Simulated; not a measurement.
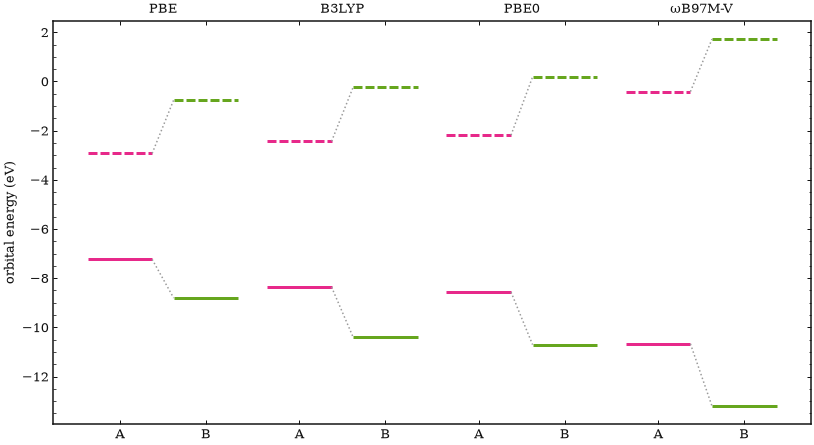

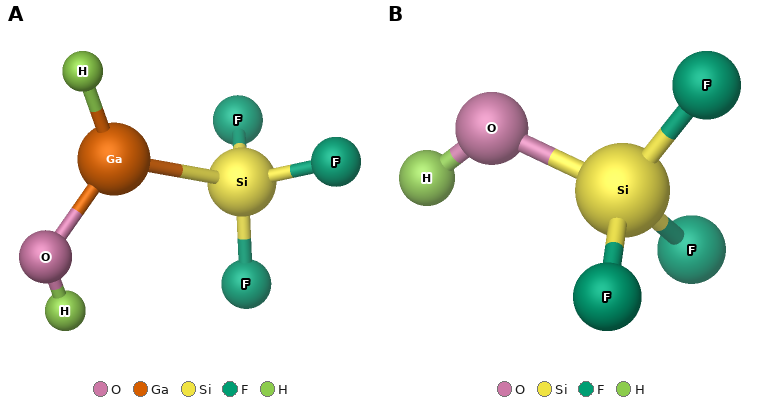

One change: A, GaSiH₂OF₃ (SMILES [OH][GaH][Si](F)(F)F), becomes B, SiHOF₃ (SMILES O[Si](F)(F)F). GaH₂O (bound through Ga) on Si is replaced by OH. HOMO (solid) and LUMO (dashed) computed in def2-TZVPP at PBE0-D4/def2-TZVP geometries, both minima by their frequencies, gas phase. Empty levels above zero depend strongly on the basis.

> What does the change do to HOMO and LUMO?

PBE: the HOMO falls by 1.57 eV, the LUMO rises by 2.18 eV, and the separation goes from 4.31 to 8.06 eV. B3LYP: the HOMO falls by 2.04 eV, the LUMO rises by 2.20 eV, and the separation goes from 5.93 to 10.17 eV. PBE0: the HOMO falls by 2.14 eV, the LUMO rises by 2.37 eV, and the separation goes from 6.38 to 10.88 eV. ωB97M-V: the HOMO falls by 2.53 eV, the LUMO rises by 2.13 eV, and the separation goes from 10.26 to 14.92 eV.

> Do the functionals agree on the effect?

They agree on the direction for both levels; the HOMO shift lies between −2.53 and −1.57 eV and the LUMO shift between 2.13 and 2.37 eV, while the separations themselves differ by up to 6.9 eV between functionals.
